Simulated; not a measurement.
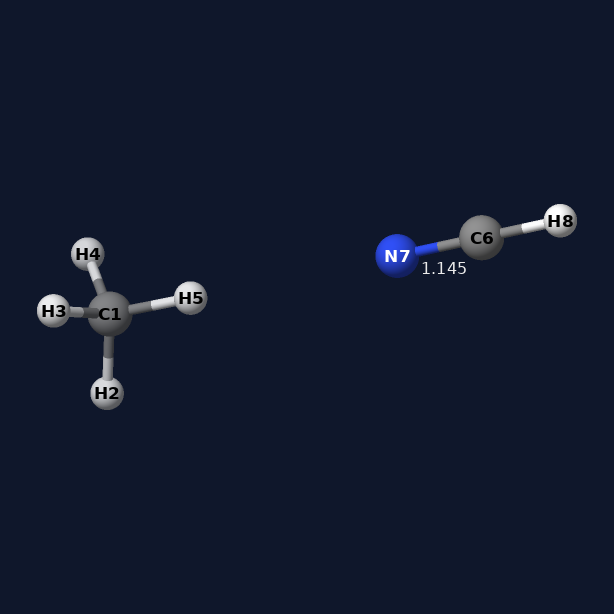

The numbers beside the sticks are distances in Å. Sticks don't show bond order. Computed geometry: PBE0-D4/def2-TZVP optimisation.

Which of the marked bonds are single, double, triple or aromatic?

Answer. C6–N7 triple.

Give the structure as SMILES.

Answer. C.C#N

Timing: the PBE0-D4/def2-TZVP relaxation behind this (8 atoms in its input) took 37 s (wall time) on 2 threads of Arm Neoverse V1. The host was shared with other jobs. The program was a development build.
